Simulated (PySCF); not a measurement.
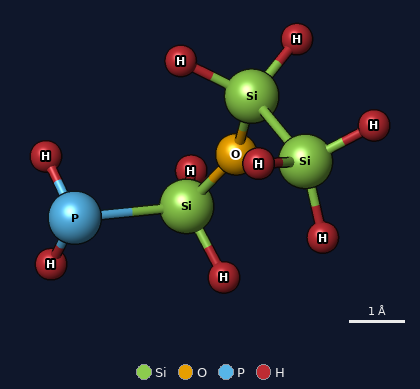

Fig. 1: The input geometry (ball-and-stick view, seen at a tilt). Bond lengths as drawn: H–P 1.36 to 1.38 Å, H–Si 1.45 to 1.49 Å, O–Si 1.62 to 1.66 Å, P–Si 2.22 Å and Si–Si 2.28 Å.

## Geometry relaxation of Si3PH9O

System: Si3PH9O, SMILES [SiH3][SiH2]O[SiH2]P.
Method: PBE0-D3(BJ)/def2-SVP geometry optimisation, gas phase (PySCF 2.14.0).

It belongs to a series of runs on one base structure; here: H on Si replaced by PH2.

**Input file**
```
{"job": {"xc": "PBE0", "basis": "def2-SVP", "d3": "d3bj", "grid": 1, "shake": 0.01, "kind": "geom"}, "charge": 0, "multiplicity": 1}
Si    -2.677890     0.017720    -0.606460
Si    -1.089130     0.452620     0.976650
O      0.168620    -0.515620     0.639350
Si     1.701990    -0.904580     0.143010
P      2.519890     0.825980    -0.988170
H     -3.990950    -0.264260     0.018660
H     -2.942610     1.200400    -1.475120
H     -2.386780    -1.069880    -1.519460
H     -1.404100     0.088300     2.381340
H     -0.565120     1.828380     1.019080
H      2.410610    -1.281580     1.355770
H      1.495500    -2.028830    -0.765890
H      3.071700     1.451560     0.113930
H      3.681090     0.184710    -1.300430
```

The first line tells a small driver script what to run in PySCF; the rest is the geometry in Å.

Run on 1 CPU thread, shared host.

Run as:
```bash
OMP_NUM_THREADS=1 python <driver script> task.json out
```

**What the program printed**
```
step   0  E = -1289.50188620  max force = 0.028209
step   1  E = -1289.51495281  max force = 0.006044
step   2  E = -1289.51526595  max force = 0.002088
step   3  E = -1289.51537503  max force = 0.001773
step   4  E = -1289.51543992  max force = 0.002140
step   5  E = -1289.51565438  max force = 0.003770
step   6  E = -1289.51581574  max force = 0.003293
step   7  E = -1289.51594089  max force = 0.001217
step   8  E = -1289.51604719  max force = 0.001654
step   9  E = -1289.51609752  max force = 0.001648
step  10  E = -1289.51636165  max force = 0.002429
step  11  E = -1289.51648040  max force = 0.004100
step  12  E = -1289.51683289  max force = 0.002569
step  13  E = -1289.51723721  max force = 0.001171
step  14  E = -1289.51751943  max force = 0.000944
step  15  E = -1289.51756143  max force = 0.000620
step  16  E = -1289.51771368  max force = 0.001118
step  17  E = -1289.51776811  max force = 0.001021
step  18  E = -1289.51791286  max force = 0.001159
step  19  E = -1289.51790377  max force = 0.000560
step  20  E = -1289.51796400  max force = 0.000498
step  21  E = -1289.51795517  max force = 0.000588
step  22  E = -1289.51798632  max force = 0.000360
step  23  E = -1289.51799462  max force = 0.000253
optimisation converged
```

**Trajectory as extended XYZ (Å, eV, eV/Å), 8 of the 24 frames kept, from step=0 to step=23**
```
14
Properties=species:S:1:pos:R:3:forces:R:3 step=0 energy=-35089.13360
Si   -2.6779    0.0177   -0.6065   -1.0815   0.7742  -0.2081
Si   -1.0891    0.4526    0.9767    0.4112   0.0830   0.8965
O     0.1686   -0.5156    0.6393    1.1422  -0.7277  -0.4588
Si    1.7020   -0.9046    0.1430   -1.2354   0.2762   0.1643
P     2.5199    0.8260   -0.9882   -1.4506   0.5839  -0.6834
H    -3.9910   -0.2643    0.0187   -0.2553  -0.1380   0.2240
H    -2.9426    1.2004   -1.4751    0.1108   0.2094  -0.0410
H    -2.3868   -1.0699   -1.5195    0.4256  -0.7594  -0.3676
H    -1.4041    0.0883    2.3813   -0.5814   0.0983   0.1638
H    -0.5651    1.8284    1.0191   -0.1725   0.6422  -0.1410
H     2.4106   -1.2816    1.3558    0.6319  -0.2520   0.4729
H     1.4955   -2.0288   -0.7659    0.3121  -0.5298  -0.4507
H     3.0717    1.4516    0.1139    0.3577   0.5191   0.8808
H     3.6811    0.1847   -1.3004    1.3850  -0.7794  -0.4519
14
Properties=species:S:1:pos:R:3:forces:R:3 step=3 energy=-35089.50065
Si   -2.8020    0.0680   -0.5896    0.0132  -0.0030   0.0167
Si   -1.0741    0.4276    0.9770   -0.0355   0.0630  -0.0409
O     0.1958   -0.5794    0.6317   -0.0035  -0.0912   0.0598
Si    1.7220   -0.9408    0.1189    0.0435   0.0380  -0.0434
P     2.5662    0.8467   -0.9877   -0.0308   0.0012  -0.0126
H    -4.1034   -0.1827    0.1061    0.0037   0.0081  -0.0048
H    -2.9675    1.2560   -1.4841    0.0057  -0.0069  -0.0022
H    -2.4668   -1.1251   -1.4278   -0.0086   0.0030   0.0067
H    -1.5505    0.1439    2.3647    0.0027  -0.0133   0.0006
H    -0.6158    1.8533    0.9292   -0.0028   0.0012   0.0048
H     2.5492   -1.3426    1.2956   -0.0067  -0.0015  -0.0025
H     1.6682   -2.0751   -0.8500   -0.0118   0.0085  -0.0004
H     3.0845    1.4717    0.1869    0.0025   0.0070   0.0155
H     3.7870    0.1637   -1.2781    0.0284  -0.0143   0.0026
14
Properties=species:S:1:pos:R:3:forces:R:3 step=7 energy=-35089.51605
Si   -2.8169    0.0440   -0.5367    0.0323  -0.0613   0.0145
Si   -0.9669    0.3915    0.8775   -0.0502   0.0303   0.0227
O     0.1700   -0.8002    0.6247    0.0407   0.0626  -0.0363
Si    1.6984   -0.9868    0.0040    0.0208  -0.0504   0.0016
P     2.4696    1.0004   -0.7701    0.0105  -0.0418   0.0272
H    -4.0923    0.2824    0.2075   -0.0071   0.0372  -0.0121
H    -2.7628    0.9555   -1.7204   -0.0078   0.0092  -0.0079
H    -2.8059   -1.3717   -1.0198   -0.0049   0.0021   0.0071
H    -1.3869    0.3542    2.3109    0.0002  -0.0158  -0.0012
H    -0.3444    1.7295    0.6087   -0.0139  -0.0009   0.0151
H     2.5766   -1.5636    1.0639   -0.0089  -0.0058   0.0042
H     1.6540   -1.9275   -1.1541    0.0047   0.0056  -0.0092
H     2.8498    1.4628    0.5284   -0.0022   0.0033  -0.0139
H     3.7502    0.4148   -1.0315   -0.0141   0.0256  -0.0119
14
Properties=species:S:1:pos:R:3:forces:R:3 step=10 energy=-35089.52750
Si   -2.7815    0.0246   -0.5337   -0.0361   0.1249  -0.0162
Si   -0.9743    0.4081    0.9213   -0.0091  -0.0897  -0.0470
O     0.1784   -0.7639    0.6391    0.0125   0.0460   0.0414
Si    1.6849   -0.9991   -0.0133   -0.0001   0.0077  -0.0409
P     2.4520    1.0055   -0.7316   -0.0519   0.0746  -0.0354
H    -4.0660    0.4749    0.0905    0.0100  -0.0322   0.0124
H    -2.6082    0.7946   -1.8064    0.0412  -0.0516   0.0020
H    -2.8659   -1.4331   -0.8524   -0.0170  -0.0084   0.0175
H    -1.4037    0.3222    2.3489   -0.0041  -0.0165   0.0069
H    -0.3800    1.7640    0.6920   -0.0066   0.0114   0.0110
H     2.5502   -1.6612    1.0064    0.0014   0.0132   0.0012
H     1.5883   -1.8780   -1.2165   -0.0029  -0.0141   0.0100
H     2.8910    1.4380    0.5557    0.0161  -0.0063   0.0324
H     3.7277    0.4885   -1.1072    0.0466  -0.0590   0.0048
14
Properties=species:S:1:pos:R:3:forces:R:3 step=13 energy=-35089.55132
Si   -2.7574    0.0232   -0.5263    0.0258   0.0400   0.0140
Si   -0.9932    0.3931    0.9797   -0.0537  -0.0043  -0.0363
O     0.1964   -0.7301    0.6705    0.0224  -0.0218   0.0454
Si    1.6625   -0.9726   -0.0621    0.0255  -0.0020  -0.0540
P     2.4668    1.0441   -0.7029   -0.0488   0.0602  -0.0228
H    -3.9665    0.8163   -0.1400    0.0049  -0.0064   0.0055
H    -2.3402    0.4344   -1.9031    0.0049  -0.0253   0.0004
H    -3.1060   -1.4310   -0.5382   -0.0141   0.0085  -0.0008
H    -1.4408    0.2334    2.3952   -0.0088  -0.0159   0.0009
H    -0.4413    1.7768    0.8190    0.0016   0.0027   0.0031
H     2.5410   -1.7257    0.8796    0.0087   0.0287   0.0087
H     1.4935   -1.7787   -1.3084   -0.0171  -0.0027   0.0067
H     2.9685    1.3946    0.5870    0.0159  -0.0137   0.0217
H     3.7093    0.5073   -1.1568    0.0329  -0.0481   0.0074
14
Properties=species:S:1:pos:R:3:forces:R:3 step=16 energy=-35089.56429
Si   -2.6195    0.0757   -0.5801   -0.0149   0.0575  -0.0181
Si   -1.0004    0.2938    1.1059    0.0167  -0.0234  -0.0556
O     0.2337   -0.7977    0.8441   -0.0204   0.0142   0.0573
Si    1.6403   -0.9743   -0.0167   -0.0078   0.0140  -0.0260
P     2.2737    1.0450   -0.8242    0.0147  -0.0094   0.0108
H    -3.6430    1.1604   -0.4412   -0.0033  -0.0221   0.0094
H    -1.9795    0.2017   -1.9271    0.0194  -0.0063   0.0205
H    -3.3045   -1.2506   -0.4979    0.0039  -0.0078   0.0075
H    -1.5835    0.0256    2.4529   -0.0044  -0.0048   0.0020
H    -0.4485    1.6874    1.0956   -0.0042   0.0003   0.0100
H     2.6657   -1.5864    0.8763   -0.0123  -0.0256  -0.0010
H     1.4045   -1.8637   -1.1930    0.0207  -0.0106  -0.0006
H     2.8502    1.4640    0.4146   -0.0030   0.0101  -0.0005
H     3.5036    0.5042   -1.3161   -0.0051   0.0139  -0.0156
14
Properties=species:S:1:pos:R:3:forces:R:3 step=20 energy=-35089.57110
Si   -2.4778    0.1528   -0.6434    0.0102   0.0049   0.0032
Si   -1.0181    0.2224    1.1936   -0.0200   0.0113  -0.0067
O     0.2453   -0.8437    0.9702    0.0206  -0.0040   0.0059
Si    1.6397   -1.0003    0.0837    0.0068   0.0053  -0.0066
P     2.0501    0.9667   -0.9657   -0.0256  -0.0061  -0.0013
H    -3.5611    1.1702   -0.4670   -0.0073  -0.0024  -0.0002
H    -1.7254    0.4588   -1.8992    0.0008  -0.0057   0.0017
H    -3.1008   -1.2010   -0.7699    0.0022   0.0030  -0.0011
H    -1.7219   -0.1599    2.4527   -0.0009   0.0015  -0.0013
H    -0.4847    1.6141    1.3547    0.0052  -0.0027   0.0062
H     2.7363   -1.4259    1.0006   -0.0037   0.0004   0.0019
H     1.4584   -2.0364   -0.9764   -0.0011   0.0044  -0.0024
H     2.6684    1.5699    0.1721    0.0066  -0.0025   0.0020
H     3.2843    0.4975   -1.5129    0.0063  -0.0074  -0.0013
14
Properties=species:S:1:pos:R:3:forces:R:3 step=23 energy=-35089.57193
Si   -2.4414    0.1697   -0.6543    0.0050   0.0005   0.0021
Si   -1.0225    0.2141    1.2157   -0.0121   0.0020  -0.0018
O     0.2490   -0.8455    1.0028    0.0130   0.0031   0.0044
Si    1.6341   -1.0019    0.1013   -0.0001  -0.0035  -0.0028
P     2.0040    0.9498   -0.9887   -0.0097   0.0028  -0.0002
H    -3.5310    1.1823   -0.4892   -0.0035   0.0000  -0.0012
H    -1.6622    0.4887   -1.8900   -0.0012  -0.0016  -0.0008
H    -3.0598   -1.1834   -0.8088    0.0017   0.0008  -0.0004
H    -1.7538   -0.1936    2.4508   -0.0002   0.0018  -0.0006
H    -0.4965    1.6034    1.4163    0.0039  -0.0015   0.0021
H     2.7470   -1.3979    1.0117   -0.0016   0.0012   0.0013
H     1.4521   -2.0589   -0.9378   -0.0022   0.0026  -0.0024
H     2.6459    1.5763    0.1233    0.0043  -0.0025   0.0001
H     3.2279    0.4820   -1.5601    0.0026  -0.0058   0.0003
```

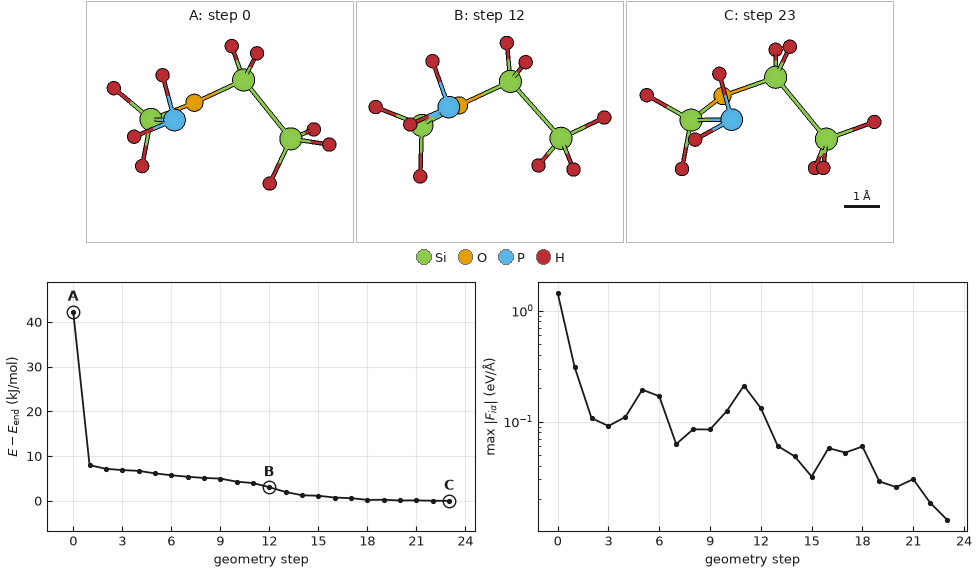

Fig. 2: Frames of the relaxation (ball-and-stick view, seen at a tilt) above the curves, on which the letters mark them (steps are counted from 0).

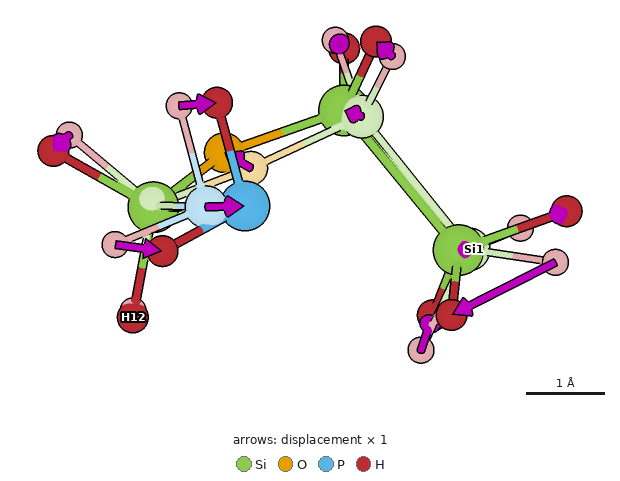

Fig. 3: Start (faint) and end (solid) with the displacements as pink arrows, at true length (ball-and-stick view, seen at a tilt). The two geometries are laid on each other by the best rigid fit. The largest move after the best rigid fit is that of H7, 1.59 Å. By element the largest moves are H 1.59 Å, P 0.56 Å, O 0.50 Å, Si 0.32 Å. Distances before and after: P5–H14 1.363 → 1.429 Å, Si1–Si2 2.285 → 2.348 Å, P5–H13 1.382 → 1.429 Å, Si1–H8 1.450 → 1.496 Å. Among the angles that change: Si2–O3–Si4 156.8° → 139.9°, Si1–Si2–H9 117.5° → 111.0°, O3–Si4–H12 103.7° → 110.1°. Over 23 geometry steps the energy falls by 42.3 kJ/mol. Largest force component: 1.5 eV/Å at the start, 0.013 eV/Å at the end. (Atoms are counted from 1 in the order of the input.)

**Results in brief**

```csv
quantity,value
outcome,converged
total energy,−1289.517995 hartree
dipole moment,0.82 D
point group,C1
wall time,3.3 min
peak memory,0.55 GiB
```

Hardware used: one thread of Arm Neoverse V1. The machine was shared with other jobs.
